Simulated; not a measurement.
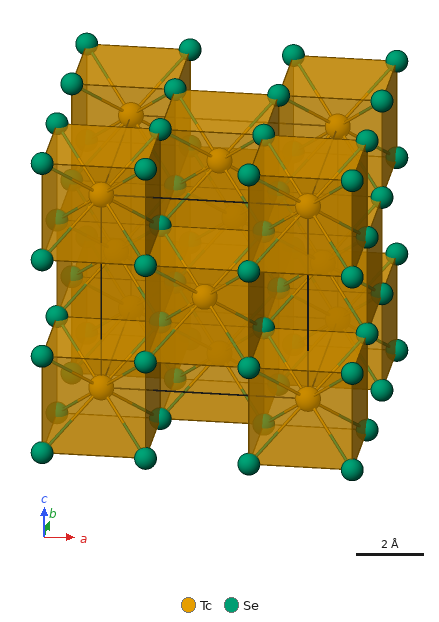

**Figure 1.** The structure as given in the input (polyhedral view of the cell 4 times as large as that of the calculation, set on its symmetry axes, seen at an oblique angle; polyhedra are completed across the faces of the cell). An atom can appear more than once, as a periodic image.

# Run report: TcSe₂, single-point calculation (part 1 of 2)

System: TcSe₂ (3 atoms in the cell).
Method: DFT PBE+U, scalar-relativistic, plane waves, PAW, Ueff = 5 eV on Tc atom 1 d, spin-polarised.

The structure was built on a prototype by a generator; it need not be a known phase. It belongs to a series of runs on one base structure; here: natural orbitals of the symmetric run, filled by rank. Figures and captions count atoms from 1; the log counts them from 0 in places.

## The input
```yaml
crystal:
  lattice:
    - [0.0, 3.14574899, 3.14574899]
    - [3.14574899, 0.0, 3.14574899]
    - [3.14574899, 3.14574899, 0.0]
  atoms:
    - { symbol: Tc, position: [0.0, 0.0, 0.0], spin: 3.0 }
    - { symbol: Se, position: [0.25, 0.25, 0.25] }
    - { symbol: Se, position: [0.75, 0.75, 0.75] }
basis:
  ecutwfc: 600
  ecutrho_ratio: 5
kpoints:
  mp_grid: { grid: [5, 5, 5] }
hamiltonian:
  xc: pbe
  hubbard:
    sites:
      - { site: 0, l: d, u_eff: 5.0, starting_ns: [{ spin: up, occupation_matrix: s0up }, { spin: down, occupation_matrix: s0down }] }
    occupation_matrices:
      s0up:
        matrix:
          - [0.97, 0.0, 0.0, 0.0, 0.0]
          - [0.0, 0.02, 0.0, 0.0, 0.0]
          - [0.0, 0.0, 0.02, 0.0, 0.0]
          - [0.0, 0.0, 0.0, 0.97, 0.0]
          - [0.0, 0.0, 0.0, 0.0, 0.97]
      s0down:
        matrix:
          - [0.02, 0.0, 0.0, 0.0, 0.0]
          - [0.0, 0.02, 0.0, 0.0, 0.0]
          - [0.0, 0.0, 0.02, 0.0, 0.0]
          - [0.0, 0.0, 0.0, 0.02, 0.0]
          - [0.0, 0.0, 0.0, 0.0, 0.02]
    ns_hold: { iters: 10 }
scf:
  occupations: { method: gaussian, width: 0.05 }
  lower_state_search: "off"
  max_iter: 150
output:
  forces: true
  stress: true
  eigenvalues: true
  populations: true
  hubbard: { sites: [{ site: 0, l: d }] }
  write_density: true
  write_potential: true
  elf: true
  volumetric_format: npy
magnetization:
  spin_polarized: true
```

Run on 2 threads of Arm Neoverse N1, 16 GiB of memory available, shared host.

Launch command:
```bash
dft run input.yaml --threads 2 --pin off --max-ram 3072MiB --backend cpu --events-out ev --progress --plain --runs-dir out
```

## Log
```
Warning: crystal.symmetry: narrowed to the stabiliser of the occupation matrices — unitary ops 48 → 16; lowered by the specified shell (site 0, l: d); largest admitted image defect 8.9e-16, smallest excluded 9.5e-1 — at a splitting's scale: the group the occupation matrices' own texture admits
Tc: projections on atomic orbitals take those of the free atom [Ar 3d10] 4s2 4p6 4d5 5s2, of charge +0.00 (hamiltonian.pseudopotentials.projection_atoms); the dataset's partial waves leave at most 5.0e-5 of an orbital's norm unspanned inside its sphere
Se: projections on atomic orbitals take those of the free atom [Ar] 3d10 4s2 4p4, of charge +0.00 (hamiltonian.pseudopotentials.projection_atoms); the dataset's partial waves leave at most 2.3e-6 of an orbital's norm unspanned inside its sphere
Engine: dft, aarch64-unknown-linux-gnu
Pseudopotentials: kind: paw
Pseudopotential: Tc, paw, valence charge 15, recommended cutoff 500 eV (normal), Tc.paw
Pseudopotential: Se, paw, valence charge 16, recommended cutoff 420 eV (normal), Se.paw
Functional definition: PBE
  parameter kappa = 0.804
  parameter beta = 0.06672455060314922
  exchange = pbe_x(kappa = kappa, mu = beta*pi^2/3)
  correlation = pbe_c(beta = beta)
Crystal: 3 atoms, lattice volume = 62.259 Å³
Basis set: ecut = 600 eV, 2085 PW (Γ), exchange–correlation on 80×80×80 points (8 copies of the dense FFT grid, shifted against one another)
Bands: 30, of which v1, the nominal top of the filled ones, is band 24 counted from 1 (23 counted from 0)
Symmetry: 16 space group operations
k-points: 18 of 125
Non-local potential: Tc, projectors of the file, l = 0: 3, l = 1: 3, l = 2: 2, l = 3: 2
Non-local potential: Se, projectors of the file, l = 0: 2, l = 1: 2, l = 2: 3, l = 3: 1
PAW form: soft (Blöchl's): semilocal exchange-correlation on the pseudo side does not see the compensation charge
PAW one-centre angular grid: Tc, 590 points (default); XC on 64 Gauss nodes
PAW one-centre angular grid: Se, 590 points (default); XC on 64 Gauss nodes
Initial density: superposition of atomic densities (chi_scale 0.1, normalization cell, long waves kept (reshape's long-wave potential 0.00 eV rms))
Starting moments: Σ|m| = 3 μB on 1 of 3 sites
Initial wavefunctions: pseudopotential atomic-orbital guess
Functional: x = pbe(κ = 0.804, μ = 0.2195149727645171), c = pbe(β = 0.06672455060314922)
SCF iter   1: F=—  HF=-16328.227514 eV  |F-HF|=—  |Δ(HF+E_count)|=         —  Δρ=4.60e-2 (↑4.15e-2 ↓4.60e-2)  dr2=1.71e0  dr2_m=8.08e-1  M=2.250 μB ∫|m|=2.823 μB  β_m=0.30  ethr=3.10e-3  ⟨swp⟩=5.5  Hψ=4015  notcnv=0
preconditioner: auto → Kerker (q_TF=auto, 2.603 Å⁻¹)  [metal: Δε(μ)=0.014 eV  Ē_g=9.558 eV  σ=0.050 eV  W_gap=0.16  n_scr=14 (ndim 8)  ℏωp=20.5 eV  f_vac=0.033  D(μ)=5.69/eV (n_scr^D=64)]
spin=Collinear: Kerker preconditioning applied to the charge; magnetization (m = ρ↑ − ρ↓) channel mixes plain (no charge-response kernel on spin).
SCF iter   2: F=—  HF=-16328.171215 eV  |F-HF|=—  |Δ(HF+E_count)|=   5.63e-2  Δρ=3.26e-2 (↑3.26e-2 ↓2.79e-2)  dr2=3.69e-1  dr2_m=4.08e-1  M=2.494 μB ∫|m|=2.937 μB  β_m=0.30  ethr=3.10e-3  ⟨swp⟩=2.0  Hψ=1518  notcnv=0  defer=60
SCF iter   3: F=—  HF=-16328.201568 eV  |F-HF|=—  |Δ(HF+E_count)|=   3.04e-2  Δρ=2.33e-2 (↑2.33e-2 ↓1.92e-2)  dr2=1.49e-1  dr2_m=2.10e-1  M=2.647 μB ∫|m|=3.007 μB  β_m=1.00  ethr=7.85e-4  ⟨swp⟩=2.0  Hψ=1179  notcnv=0  defer=60
SCF iter   4: F=—  HF=-16328.310784 eV  |F-HF|=—  |Δ(HF+E_count)|=   1.09e-1  Δρ=7.47e-3 (↑5.73e-3 ↓7.47e-3)  dr2=2.49e-2  dr2_m=1.61e-2  M=2.892 μB ∫|m|=3.245 μB  β_m=1.00  ethr=3.16e-4  ⟨swp⟩=2.9  Hψ=2057  notcnv=0  defer=60
SCF iter   5: F=—  HF=-16328.319257 eV  |F-HF|=—  |Δ(HF+E_count)|=   8.47e-3  Δρ=4.74e-3 (↑4.62e-3 ↓4.74e-3)  dr2=2.29e-2  dr2_m=4.67e-3  M=3.003 μB ∫|m|=3.376 μB  β_m=1.00  ethr=5.29e-5  ⟨swp⟩=2.2  Hψ=1590  notcnv=0  defer=57
SCF iter   6: F=—  HF=-16328.322732 eV  |F-HF|=—  |Δ(HF+E_count)|=   3.47e-3  Δρ=3.83e-3 (↑3.83e-3 ↓3.17e-3)  dr2=4.23e-2  dr2_m=2.70e-4  M=2.998 μB ∫|m|=3.388 μB  β_m=1.00  ethr=4.86e-5  ⟨swp⟩=2.1  Hψ=1730  notcnv=0  defer=55
SCF iter   7: F=—  HF=-16328.315058 eV  |F-HF|=—  |Δ(HF+E_count)|=   7.67e-3  Δρ=2.31e-3 (↑2.31e-3 ↓1.07e-3)  dr2=4.03e-3  dr2_m=5.36e-4  M=3.017 μB ∫|m|=3.413 μB  β_m=1.00  ethr=4.86e-5  ⟨swp⟩=2.1  Hψ=1288  notcnv=0  defer=53
SCF iter   8: F=—  HF=-16328.314789 eV  |F-HF|=—  |Δ(HF+E_count)|=   2.69e-4  Δρ=1.30e-3 (↑6.03e-4 ↓1.30e-3)  dr2=3.25e-3  dr2_m=1.38e-4  M=3.024 μB ∫|m|=3.445 μB  β_m=1.00  ethr=8.57e-6  ⟨swp⟩=2.0  Hψ=1449  notcnv=0  defer=53
SCF iter   9: F=—  HF=-16328.314321 eV  |F-HF|=—  |Δ(HF+E_count)|=   4.68e-4  Δρ=2.59e-4 (↑2.59e-4 ↓2.41e-4)  dr2=8.08e-5  dr2_m=1.07e-5  M=3.022 μB ∫|m|=3.451 μB  β_m=0.30  ethr=6.91e-6  ⟨swp⟩=2.1  Hψ=1374  notcnv=0  defer=53
Mixer restart at iter 9: flushing history
spin-set hold released at iteration 9 (site moments contracting): the magnetisation degrees of freedom join the quasi-Newton model from the next iteration; the mixer history was flushed
SCF iter  10: F=—  HF=-16328.314128 eV  |F-HF|=—  |Δ(HF+E_count)|=   1.93e-4  Δρ=1.97e-4 (↑1.85e-4 ↓1.97e-4)  dr2=4.36e-5  dr2_m=5.45e-6  M=3.022 μB ∫|m|=3.451 μB  β_m=0.64  ethr=1.72e-7  ⟨swp⟩=2.6  Hψ=1766  notcnv=0  defer=53
SCF iter  11: F=—  HF=-16328.313999 eV  |F-HF|=—  |Δ(HF+E_count)|=   1.29e-4  Δρ=9.33e-5 (↑8.19e-5 ↓9.33e-5)  dr2=3.50e-5  dr2_m=4.21e-7  M=3.022 μB ∫|m|=3.451 μB  β_m=0.64  ethr=9.27e-8  ⟨swp⟩=2.0  Hψ=1870  notcnv=0  defer=53
Mixer restart at iter 11: flushing history
SCF iter  12: F=—  HF=-16328.387659 eV  |F-HF|=—  |Δ(HF+E_count)|=         —  Δρ=6.34e-4 (↑6.34e-4 ↓3.91e-4)  dr2=1.19e-3  dr2_m=1.47e-5  M=3.022 μB ∫|m|=3.455 μB  β_m=0.64  ethr=7.46e-8  ⟨swp⟩=2.0  Hψ=1182  notcnv=0  defer=53
SCF iter  13: F=—  HF=-16331.177320 eV  |F-HF|=—  |Δ(HF+E_count)|=    2.79e0  Δρ=2.29e-2 (↑2.29e-2 ↓1.63e-2)  dr2=1.64e0  dr2_m=1.23e-2  M=2.951 μB ∫|m|=3.567 μB  β_m=0.04  ethr=7.46e-8  ⟨swp⟩=4.8  Hψ=2586  notcnv=0  defer=53
SCF iter  14: F=—  HF=-16331.218935 eV  |F-HF|=—  |Δ(HF+E_count)|=   4.16e-2  Δρ=2.21e-2 (↑2.21e-2 ↓1.48e-2)  dr2=1.44e0  dr2_m=1.32e-2  M=2.994 μB ∫|m|=3.588 μB  β_m=0.04  ethr=7.46e-8  ⟨swp⟩=3.0  Hψ=2454  notcnv=0  defer=51
SCF iter  15: F=—  HF=-16331.139966 eV  |F-HF|=—  |Δ(HF+E_count)|=   7.90e-2  Δρ=1.86e-2 (↑1.86e-2 ↓9.92e-3)  dr2=8.46e-1  dr2_m=1.52e-2  M=3.109 μB ∫|m|=3.652 μB  β_m=0.09  ethr=7.46e-8  ⟨swp⟩=3.4  Hψ=2495  notcnv=0  defer=51
SCF iter  16: F=—  HF=-16331.052369 eV  |F-HF|=—  |Δ(HF+E_count)|=   8.76e-2  Δρ=9.62e-3 (↑9.62e-3 ↓2.17e-3)  dr2=1.14e-1  dr2_m=1.05e-2  M=3.171 μB ∫|m|=3.780 μB  β_m=0.18  ethr=7.46e-8  ⟨swp⟩=4.4  Hψ=3281  notcnv=0  defer=51
SCF iter  17: F=—  HF=-16331.431848 eV  |F-HF|=—  |Δ(HF+E_count)|=   3.79e-1  Δρ=6.70e-3 (↑6.70e-3 ↓6.22e-3)  dr2=3.27e-2  dr2_m=1.08e-2  M=3.008 μB ∫|m|=3.902 μB  β_m=0.52  ethr=7.46e-8  ⟨swp⟩=4.4  Hψ=3555  notcnv=0  defer=55
SCF iter  18: F=—  HF=-16331.822056 eV  |F-HF|=—  |Δ(HF+E_count)|=   3.90e-1  Δρ=5.31e-3 (↑5.31e-3 ↓4.22e-3)  dr2=2.15e-2  dr2_m=5.59e-3  M=3.106 μB ∫|m|=4.086 μB  β_m=0.79  ethr=7.46e-8  ⟨swp⟩=4.3  Hψ=3232  notcnv=0  defer=59
SCF iter  19: F=—  HF=-16331.845897 eV  |F-HF|=—  |Δ(HF+E_count)|=   2.38e-2  Δρ=2.32e-3 (↑2.32e-3 ↓1.41e-3)  dr2=1.84e-3  dr2_m=1.37e-3  M=3.172 μB ∫|m|=4.160 μB  β_m=0.89  ethr=7.46e-8  ⟨swp⟩=3.1  Hψ=3111  notcnv=0  defer=57
SCF iter  20: F=—  HF=-16331.849875 eV  |F-HF|=—  |Δ(HF+E_count)|=   3.98e-3  Δρ=5.60e-4 (↑5.60e-4 ↓5.10e-4)  dr2=1.74e-4  dr2_m=1.26e-4  M=3.167 μB ∫|m|=4.203 μB  β_m=0.95  ethr=7.46e-8  ⟨swp⟩=3.0  Hψ=2583  notcnv=0  defer=57
SCF iter  21: F=—  HF=-16331.850139 eV  |F-HF|=—  |Δ(HF+E_count)|=   2.65e-4  Δρ=2.85e-4 (↑1.54e-4 ↓2.85e-4)  dr2=1.08e-4  dr2_m=1.23e-5  M=3.149 μB ∫|m|=4.214 μB  β_m=0.96  ethr=7.46e-8  ⟨swp⟩=2.4  Hψ=1923  notcnv=0  defer=57
SCF iter  22: F=—  HF=-16331.850179 eV  |F-HF|=—  |Δ(HF+E_count)|=   3.93e-5  Δρ=7.10e-5 (↑5.36e-5 ↓7.10e-5)  dr2=1.01e-5  dr2_m=8.79e-7  M=3.157 μB ∫|m|=4.214 μB  β_m=0.98  ethr=7.46e-8  ⟨swp⟩=2.0  Hψ=1834  notcnv=0  defer=57
SCF iter  23: F=—  HF=-16331.850193 eV  |F-HF|=—  |Δ(HF+E_count)|=   1.43e-5  Δρ=2.54e-5 (↑2.42e-5 ↓2.54e-5)  dr2=2.48e-6  dr2_m=8.02e-8  M=3.158 μB ∫|m|=4.214 μB  β_m=0.99  ethr=2.15e-8  ⟨swp⟩=2.0  Hψ=1468  notcnv=0  defer=57
SCF iter  24: F=—  HF=-16331.850196 eV  |F-HF|=—  |Δ(HF+E_count)|=   2.60e-6  Δρ=9.50e-6 (↑7.36e-6 ↓9.50e-6)  dr2=2.75e-7  dr2_m=1.01e-8  M=3.158 μB ∫|m|=4.214 μB  β_m=1.00  ethr=5.27e-9  ⟨swp⟩=2.0  Hψ=1373  notcnv=0  defer=57
SCF iter  25: F=-16331.850196 eV  HF=-16331.850196 eV  |F-HF|=2.40e-8  |Δ(HF+E_count)|=   3.56e-7  Δρ=3.41e-6 (↑2.67e-6 ↓3.41e-6)  dr2=3.02e-8  dr2_m=1.73e-9  M=3.158 μB ∫|m|=4.214 μB  ethr=2.13e-10  ⟨swp⟩=10.2  Hψ=7184  notcnv=0
WARN: hamiltonian.hubbard: on 1 of 2 specified blocks the occupation matrix of this SCF's result fails the test of the specified filling. At site 0 ↑ (sites count from 0 in the list of atoms of the cell that this SCF solves) the least filled combination of the orbitals specified full has occupation 0.889, and the fullest combination of the orbitals specified empty has occupation 0.889; the filling counts as kept where the first is at least 0.75 and exceeds the second by more than 0.25. The state of this SCF's result may not hold the specified filling, though these bounds can also misjudge a state that does. This warning does not say which state is lower in energy, or whether the specified filling is a self-consistent state at all; see hamiltonian.hubbard.sites[].starting_ns, Limitations, and scf.initial_density.shell_occupations in the input reference
SCF 1 converged in 25 iterations: F = -16331.850196 eV  dr2 = 3.02e-8
  greatest PAW one-centre occupation: 1.000 electrons in one spin orbital (limit 2), on the Se atom at site 2 (counted from 0), in its partial waves of l = 2
```

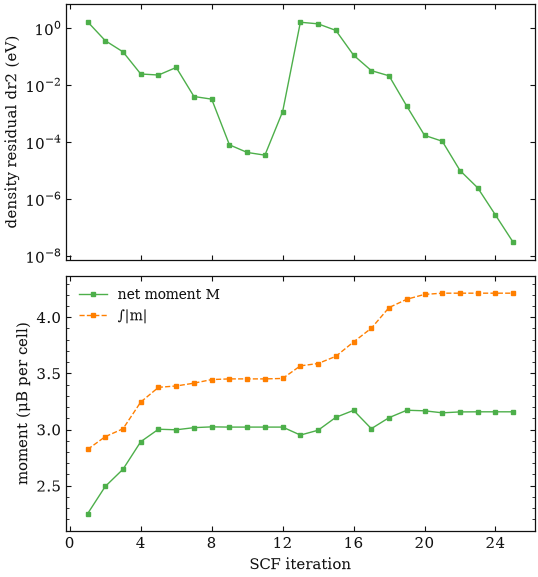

**Figure 2.** Convergence of the self-consistent field: density residual dr2 and magnetic moment against the SCF iteration. The residual falls unevenly and jumps up by a factor of two or more 2 times on the way down. The net moment goes from 2.2 to 3.2 μB per cell.

Time and hardware: the run behind this (3 atoms in its input) took 19 s on 2 threads of Arm Neoverse N1. The machine was shared with other jobs. The program was a development build.
